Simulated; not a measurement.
# BH2O (SMILES B[O]): methods side by side

BH2O: 4 atoms, total charge 0, spin state doublet. SMILES: `B[O]`. The shape was relaxed beforehand at r2SCAN/def2-SVP.

```xyz
4

B     0.0109   -0.0141   -0.0070
O     1.0331   -0.3433    0.6822
H    -1.0644   -0.5869    0.1465
H     0.0758    0.8840   -0.8418
```

Quantity: the adiabatic electron affinity (to the singlet anion, shapes relaxed at r2SCAN/def2-SVP, no zero-point term), in eV. The values are calculated.

The electron affinity is E(neutral) − E(anion): positive where the electron is bound.

| level | kind | program | value (eV) | less CCSD(T)/def2-TZVPP | CPU time (all runs) |
| --- | --- | --- | --- | --- | --- |
| UHF/def2-TZVPP | Hartree–Fock | unnamed code | 0.78 | -1.47 | 0.71 s |
| USVWN5/def2-TZVPP | LDA | unnamed code | 2.28 | +0.03 | 0.88 s |
| UBLYP/def2-TZVPP | GGA | unnamed code | 2.02 | -0.23 | 1.5 s |
| UB3LYP/def2-TZVPP | global hybrid | unnamed code | 2.20 | -0.05 | 1.9 s |
| U-wB97M-V/def2-TZVPP | range-separated hybrid | unnamed code | 2.23 | -0.02 | 5.9 s |
| UCAM-B3LYP/def2-TZVPP | range-separated hybrid | unnamed code | 2.23 | -0.02 | 2 s |
| RPA@PBE/def2-TZVPP | RPA | unnamed code | 2.40 | +0.15 | 2.9 s |
| UMP2/def2-TZVPP | perturbation theory | unnamed code | 2.71 | +0.46 | 1.2 s |
| UCCSD(T)/def2-TZVPP | coupled cluster or CI | unnamed code | 2.25 | 0.00 | 4.8 s |

UCCSD(T)/def2-TZVPP is the highest level here, not the true value. The values span 0.78 to 2.71 eV. In so small a basis fixed costs decide the times, and correlated methods can beat functionals. CPU times are rough (shared hosts).

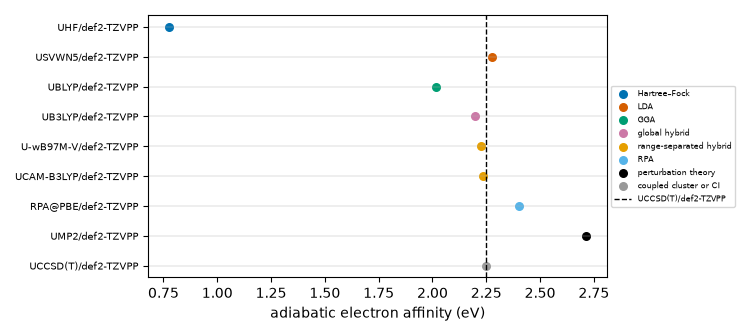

The values of the table, level by level.

Hardware for the timed runs behind this: one thread of Arm Neoverse V2. The machines were shared, and the program was a development build.
